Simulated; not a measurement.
## WSF4: one change and its effect

System: WSF4, SMILES [F][W]([F])([F])([F])=[S].
Method of run A: RKS PBE0-D4/def2-TZVPP.

The geometry comes from this level: PBE0-D4/def2-TZVP. Text and figures count atoms from 1; the logs count them from 0 in places.

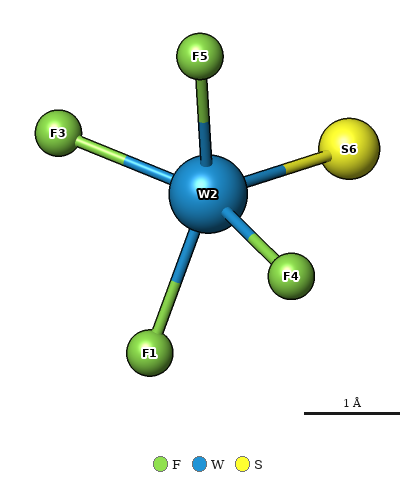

The input geometry (ball-and-stick view, seen at a tilt; atoms are numbered from 1 in the order of the input). Sticks mark near contacts. Bond lengths as drawn: F–W 1.85 Å and S–W 2.09 Å.

Input, run A:
```yaml
crystal:
  periodic: [false, false, false]
  atoms:
    - {symbol: F, position_ang: [-0.752769, -1.555048, 0.668625]}
    - {symbol: W, position_ang: [0.007003, -0.014331, -0.010689]}
    - {symbol: F, position_ang: [1.552070, -0.558180, 0.843428]}
    - {symbol: F, position_ang: [-1.177413, -0.207933, -1.415046]}
    - {symbol: F, position_ang: [1.127475, 0.788819, -1.240316]}
    - {symbol: S, position_ang: [-0.756366, 1.546672, 1.153999]}
basis:
  gaussian: {orbitals: def2-TZVPP}
hamiltonian: {xc: pbe0, dispersion: d4}
output: {orbitals: {seedname: orbitals}}
```

Hardware: 4 CPU threads, shared host.

Output (run A):
```
Functional definition: PBE0
  parameter a = 0.25
  parameter kappa = 0.804
  parameter beta = 0.06672455060314922
  exchange = (1 - a)*pbe_x(kappa = kappa, mu = beta*pi^2/3) + a*exact_x
  correlation = pbe_c(beta = beta)
1339 factors; their error is unknown
mean field evaluation 1: about -23517.8711 eV, gradient 7.5e1 eV
mean field evaluation 2: about -23453.3661 eV, gradient 2.1e2 eV
mean field evaluation 4: about -23525.7786 eV, gradient 1.9e1 eV
mean field evaluation 8: about -23526.6986 eV, gradient 1.5e-1 eV
mean field evaluation 16: about -23526.7643 eV, gradient 7.0e-5 eV
mean field -23526.76434875 eV, -864.5926428029 hartree, gradient 7.7e-5 eV, S^2 0.000000; 0 other end points of the search recorded, 0 dependent functions left out
reference -23526.76437796 eV, -864.5926438766 hartree; 33, 33 occupied and 189, 189 virtual orbitals, 1339 factors
Total energy: -23526.90826596 eV, -864.5979316628 hartree
```

Run B used a changed input.

The two runs side by side:

| quantity | run A | run B |
| --- | --- | --- |
| outcome | converged | converged |
| total energy (hartree) | −864.597932 | −863.938875 |
| HOMO (eV) | −9.44 | −9.54 |
| LUMO (eV) | −3.66 | −3.86 |
| basis functions | 222 | 106 |
| wall time (shared host) | 2 s | 1 s |

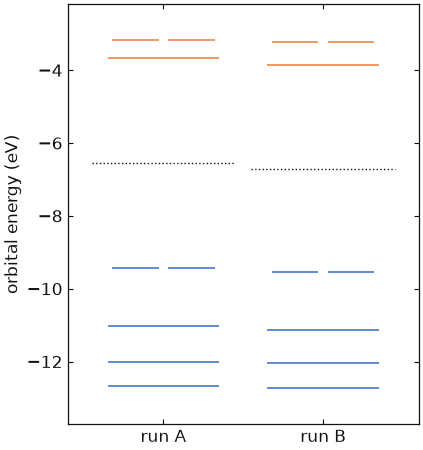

The five highest filled and three lowest empty orbital energies of the two runs; the dotted lines part filled from empty levels. The HOMO–LUMO gap is 5.78 eV in run A and 5.68 eV in run B.

What was changed in the input?

The change (lines with − go, lines with + come):
```diff
-  gaussian: {orbitals: def2-TZVPP}
+  gaussian: {orbitals: def2-SVP}
```

The total energy of run B is 413.6 kcal/mol higher, which measures the change of settings and not a stability. The HOMO goes from −9.44 to −9.54 eV. The LUMO goes from −3.66 to −3.86 eV. The basis functions go from 222 to 106.

Output (run B):
```
Functional definition: PBE0
  parameter a = 0.25
  parameter kappa = 0.804
  parameter beta = 0.06672455060314922
  exchange = (1 - a)*pbe_x(kappa = kappa, mu = beta*pi^2/3) + a*exact_x
  correlation = pbe_c(beta = beta)
979 factors; integrals over basis functions are off by at most 7.2e-4 eV
mean field evaluation 1: about -23500.1628 eV, gradient 6.9e1 eV
mean field evaluation 2: about -23438.2276 eV, gradient 2.0e2 eV
mean field evaluation 4: about -23508.1159 eV, gradient 1.4e1 eV
mean field evaluation 8: about -23508.8295 eV, gradient 7.1e-1 eV
mean field evaluation 16: about -23508.8305 eV, gradient 1.3e-4 eV
mean field -23508.83046909 eV, -863.9335848815 hartree, gradient 1.7e-5 eV, S^2 0.000000; 0 other end points of the search recorded, 0 dependent functions left out
reference -23508.83051980 eV, -863.9335867450 hartree; 33, 33 occupied and 73, 73 virtual orbitals, 979 factors
Total energy: -23508.97440779 eV, -863.9388745313 hartree
```
